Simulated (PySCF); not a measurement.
Geometry relaxation of C4H10S2

The run: geometry relaxation of C4H10S2, SMILES CSCCSC. Method and program: PBE0-D3(BJ)/def2-SVP geometry optimisation from a GFN2-xTB Hessian, gas phase (PySCF 2.14.0).

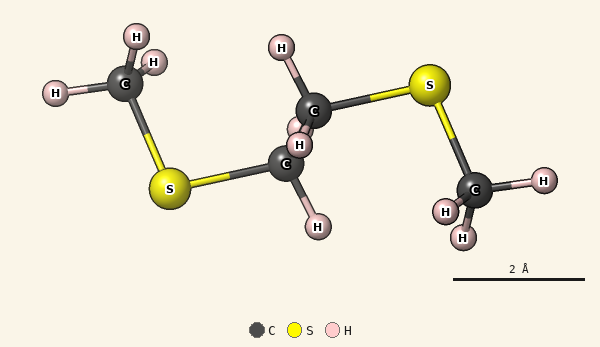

The starting structure (ball-and-stick view, seen at a tilt).

Input file
```
{"job": {"kind": "geom", "xc": "PBE0", "basis": "def2-SVP", "d3": "d3bj", "grid": 1, "maxiter": 40}, "charge": 0, "multiplicity": 1}
C      2.966312    -0.318446    -0.262647
S      1.924239     1.023900     0.373262
C      0.351988     0.130523     0.609030
C     -0.353395    -0.131208    -0.704230
S     -1.926371    -1.023106    -0.468219
C     -2.966840     0.320819     0.166714
H      2.937129    -1.155397     0.429184
H      2.628712    -0.620790    -1.249527
H      3.974236     0.077843    -0.324529
H     -0.242715     0.780201     1.250375
H      0.561248    -0.800257     1.136976
H     -0.562201     0.799689    -1.232123
H      0.240854    -0.781317    -1.345544
H     -2.936228     1.157380    -0.525504
H     -3.975368    -0.073863     0.228436
H     -2.629201     0.622972     1.153619
```

The first line tells a small driver script what to run in PySCF; the rest is the geometry in Å.

Hardware: 1 CPU thread, shared host.

Run as:
```bash
OMP_NUM_THREADS=1 python <driver script> task.json out
```

Output
```
step      E/eV     max force
  0    -25959.56013   0.9150
  1    -25959.61731   0.2285
  2    -25959.61902   0.0350
  3    -25959.61962   0.0262
  4    -25959.61956   0.0062
```

Trajectory as extended XYZ (Å, eV, eV/Å), 5 frames, from step=0 to step=4
```
16
Properties=species:S:1:pos:R:3:forces:R:3 step=0 energy=-25959.56013
C     2.9663   -0.3184   -0.2626   -0.6400   0.5450   0.2340
S     1.9242    1.0239    0.3733    0.0470   0.0530   0.1330
C     0.3520    0.1305    0.6090    0.6050   0.3080  -0.6130
C    -0.3534   -0.1312   -0.7042   -0.6050  -0.3070   0.6140
S    -1.9264   -1.0231   -0.4682   -0.0470  -0.0560  -0.1340
C    -2.9668    0.3208    0.1667    0.6380  -0.5450  -0.2320
H     2.9371   -1.1554    0.4292    0.1020  -0.4280   0.2310
H     2.6287   -0.6208   -1.2495   -0.0020  -0.2450  -0.4360
H     3.9742    0.0778   -0.3245    0.4540   0.1080  -0.0550
H    -0.2427    0.7802    1.2504   -0.2030   0.1440   0.2750
H     0.5612   -0.8003    1.1370   -0.0740  -0.3010   0.2480
H    -0.5622    0.7997   -1.2321    0.0750   0.3010  -0.2500
H     0.2409   -0.7813   -1.3455    0.2040  -0.1440  -0.2750
H    -2.9362    1.1574   -0.5255   -0.1010   0.4290  -0.2310
H    -3.9754   -0.0739    0.2284   -0.4550  -0.1090   0.0550
H    -2.6292    0.6230    1.1536    0.0020   0.2470   0.4360
16
Properties=species:S:1:pos:R:3:forces:R:3 step=1 energy=-25959.61731
C     2.9501   -0.3065   -0.2582    0.1190  -0.1040   0.0370
S     1.9333    1.0159    0.4264   -0.0370  -0.0080  -0.0470
C     0.3558    0.1426    0.6075   -0.0800  -0.0860   0.1960
C    -0.3567   -0.1417   -0.7027    0.0800   0.0850  -0.1960
S    -1.9341   -1.0150   -0.5215    0.0370   0.0080   0.0470
C    -2.9511    0.3077    0.1624   -0.1190   0.1060  -0.0380
H     2.9807   -1.1768    0.4208   -0.0050   0.0850  -0.0660
H     2.6123   -0.6313   -1.2547    0.0000   0.0290   0.0270
H     3.9718    0.0929   -0.3556   -0.0740  -0.0190   0.0040
H    -0.2566    0.8011    1.2466    0.0460  -0.0330  -0.0400
H     0.5119   -0.7946    1.1735   -0.0170   0.0970  -0.0550
H    -0.5129    0.7955   -1.2686    0.0170  -0.0960   0.0540
H     0.2557   -0.8001   -1.3419   -0.0460   0.0340   0.0410
H    -2.9820    1.1775   -0.5174    0.0050  -0.0870   0.0680
H    -3.9727   -0.0918    0.2603    0.0750   0.0190  -0.0040
H    -2.6131    0.6333    1.1585   -0.0010  -0.0300  -0.0270
16
Properties=species:S:1:pos:R:3:forces:R:3 step=2 energy=-25959.61902
C     2.9565   -0.3075   -0.2637   -0.0150  -0.0040  -0.0300
S     1.9315    1.0169    0.4095    0.0050   0.0070   0.0120
C     0.3543    0.1458    0.6082   -0.0010  -0.0180  -0.0070
C    -0.3554   -0.1455   -0.7036    0.0010   0.0190   0.0060
S    -1.9330   -1.0158   -0.5050   -0.0050  -0.0070  -0.0120
C    -2.9574    0.3092    0.1680    0.0160   0.0030   0.0310
H     2.9637   -1.1823    0.4041    0.0060  -0.0020   0.0090
H     2.6388   -0.6157   -1.2715    0.0040   0.0050   0.0160
H     3.9792    0.0885   -0.3324    0.0030   0.0000   0.0000
H    -0.2542    0.8117    1.2400    0.0080  -0.0030  -0.0090
H     0.5103   -0.7849    1.1791   -0.0060   0.0170  -0.0070
H    -0.5110    0.7852   -1.2746    0.0060  -0.0180   0.0070
H     0.2529   -0.8118   -1.3352   -0.0080   0.0030   0.0090
H    -2.9628    1.1845   -0.4992   -0.0060   0.0030  -0.0100
H    -3.9806   -0.0857    0.2352   -0.0040   0.0000   0.0000
H    -2.6406    0.6164    1.1764   -0.0040  -0.0050  -0.0170
16
Properties=species:S:1:pos:R:3:forces:R:3 step=3 energy=-25959.61962
C     2.9580   -0.3099   -0.2601   -0.0040   0.0030   0.0210
S     1.9329    1.0119    0.4191    0.0010  -0.0030  -0.0020
C     0.3538    0.1409    0.6093    0.0140   0.0130  -0.0170
C    -0.3547   -0.1397   -0.7048   -0.0130  -0.0140   0.0180
S    -1.9337   -1.0108   -0.5146   -0.0020   0.0030   0.0020
C    -2.9590    0.3109    0.1645    0.0030  -0.0020  -0.0230
H     2.9849   -1.1783    0.4162    0.0020   0.0020  -0.0070
H     2.6253   -0.6289   -1.2586   -0.0010  -0.0040  -0.0100
H     3.9761    0.0944   -0.3498   -0.0030   0.0000  -0.0020
H    -0.2532    0.8046    1.2440   -0.0050   0.0040   0.0040
H     0.5070   -0.7925    1.1744   -0.0010  -0.0100   0.0080
H    -0.5081    0.7938   -1.2698    0.0010   0.0110  -0.0090
H     0.2524   -0.8033   -1.3396    0.0050  -0.0040  -0.0050
H    -2.9861    1.1791   -0.5121   -0.0020  -0.0040   0.0080
H    -3.9770   -0.0935    0.2544    0.0040   0.0000   0.0020
H    -2.6261    0.6303    1.1628    0.0010   0.0050   0.0110
16
Properties=species:S:1:pos:R:3:forces:R:3 step=4 energy=-25959.61956
C     2.9561   -0.3092   -0.2609   -0.0010   0.0010   0.0060
S     1.9324    1.0120    0.4209    0.0000  -0.0030  -0.0030
C     0.3527    0.1426    0.6096    0.0020  -0.0030   0.0040
C    -0.3537   -0.1417   -0.7050   -0.0020   0.0030  -0.0040
S    -1.9335   -1.0110   -0.5164    0.0000   0.0030   0.0030
C    -2.9570    0.3105    0.1652    0.0010  -0.0010  -0.0050
H     2.9813   -1.1802    0.4118    0.0000   0.0020  -0.0020
H     2.6248   -0.6244   -1.2614   -0.0010  -0.0010  -0.0020
H     3.9747    0.0941   -0.3480    0.0010   0.0000  -0.0010
H    -0.2555    0.8086    1.2412    0.0010   0.0000  -0.0010
H     0.5035   -0.7897    1.1783   -0.0010   0.0050  -0.0030
H    -0.5043    0.7906   -1.2738    0.0010  -0.0050   0.0030
H     0.2545   -0.8078   -1.3366   -0.0010   0.0000   0.0010
H    -2.9819    1.1815   -0.5075    0.0000  -0.0010   0.0010
H    -3.9757   -0.0925    0.2521   -0.0010  -0.0010   0.0010
H    -2.6259    0.6257    1.1658    0.0010   0.0010   0.0020
```

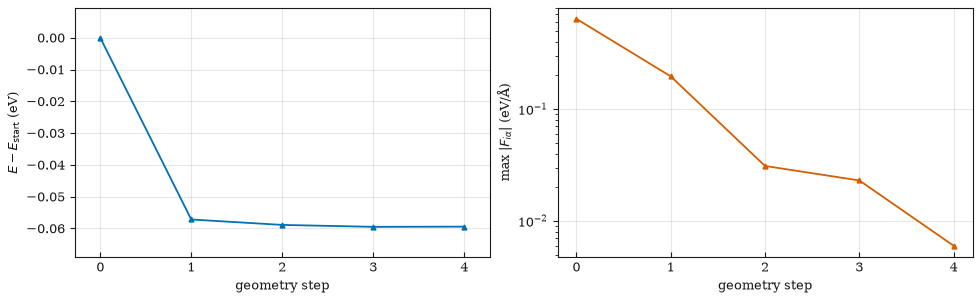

Progress of the relaxation, step by step (steps are counted from 0).

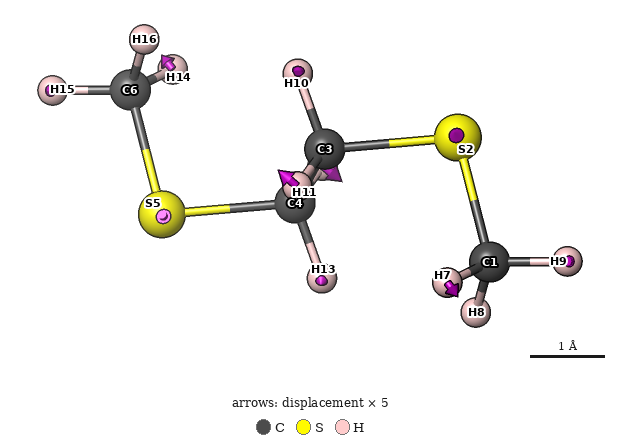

The starting structure with the displacements as pink arrows, magnified 5 times (ball-and-stick view, seen at a tilt). The two geometries are laid on each other by the best rigid fit. The largest moves after the best rigid fit, 0.072 Å, are those of H11 and H12. Largest moves by element: H 0.072 Å, S 0.050 Å, C 0.014 Å. Among the contacts that change: C1–H7 1.086 → 1.101 Å, C1–H9 1.085 → 1.099 Å, C4–S5 1.824 → 1.813 Å, C1–S2 1.814 → 1.805 Å. Among the angles that change: H10–C3–H11 109.2° → 106.9°, S2–C1–H8 110.2° → 112.5°. Over 4 geometry steps the energy falls by 0.059 eV. Largest force component: 0.64 eV/Å at the start, 0.006 eV/Å at the end. (Atoms are counted from 1 in the order of the input.)

Summary

```csv
quantity,value
outcome,converged
total energy,−953.998431 hartree
wall time,42 s
peak memory,0.52 GiB
```

Hardware used: one thread of Arm Neoverse V1. The machine was shared with other jobs.
